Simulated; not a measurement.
# Where in k electrons pass: Σ9(114) grain boundary in bcc Mo with H (interstitial)

Electrons pass Σ9(114) grain boundary in bcc Mo with H (interstitial) along the stacking direction (PBE). Each point is one wave vector in the plane, which is kept on the way through; one spin is counted, at the Fermi level. The mesh has 16 × 16 points. The cell repeats in the plane, so there is one such atom to every 21 Å².

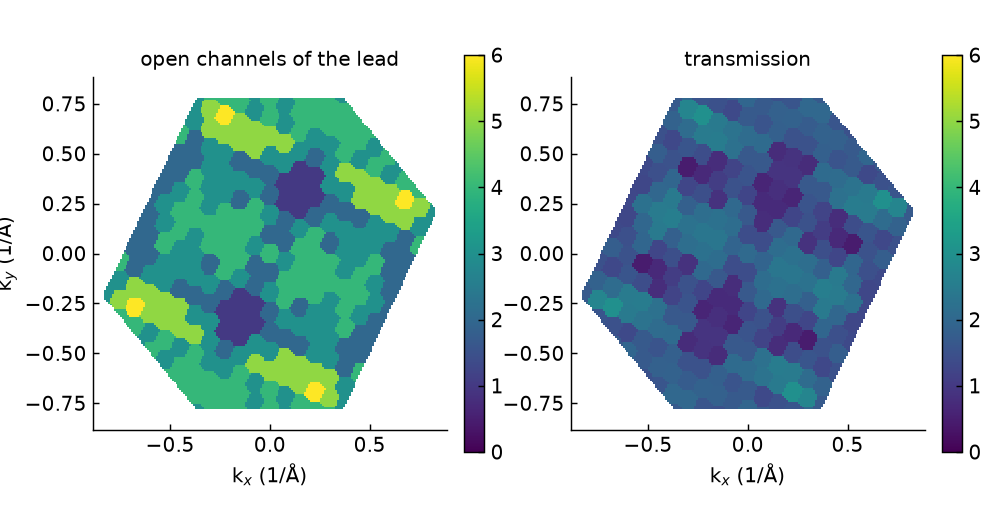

Averaged over the zone the lead offers 3.29 channels a cell and 1.7 pass, 51 %.

Unless a measurement is named, the values are calculated.

The run (SCF and transmission, PBE, Mo56H, 57 atoms, k-mesh 6×6×1, cutoff 420 eV) took 20 min on 4 threads of Arm Neoverse V1, shared host.
